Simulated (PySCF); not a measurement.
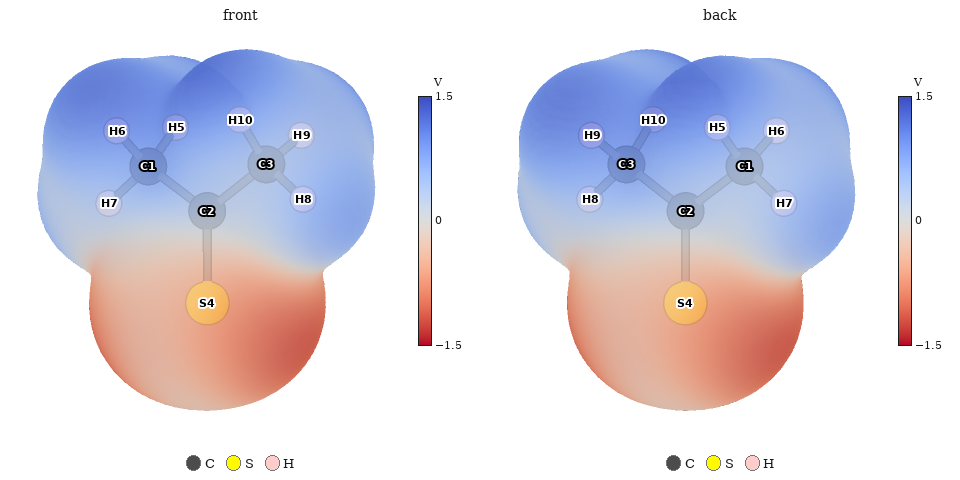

The picture shows: C3H6S (Thioacetone). The molecular electrostatic potential painted on the density surface at 0.002 e/bohr³, seen from the front and from behind; the colour scale runs from red (negative) to blue (positive).

Geometry: PBE0-D3(BJ)/def2-TZVP.

These are results of PBE0/pcSseg-2, SCF density, gas phase, non-relativistic (PySCF), not measurements.

```xyz
10

C    -1.2203   -0.1190    0.3251
C    -0.0712    0.3144   -0.5239
C     1.2749   -0.0864   -0.0161
S    -0.2681    1.1664   -1.8870
H    -1.0793    0.2281    1.3547
H    -1.2507   -1.2134    0.3724
H    -2.1669    0.2517   -0.0604
H     2.0582    0.1372   -0.7363
H     1.4834    0.4532    0.9153
H     1.2904   -1.1519    0.2357
```

### Where is the surface potential most negative and most positive?

The most negative region (about −1.2 V) lies over S4, the most positive (about +1.2 V) over H5, H6, H9 and H10.

The PBE0/pcSseg-2 NMR shielding run behind this (10 atoms in its input) took 19 s (wall time) on one thread of Arm Neoverse V2, with a peak memory of 1.1 GiB. The host was shared, so the time is rough.
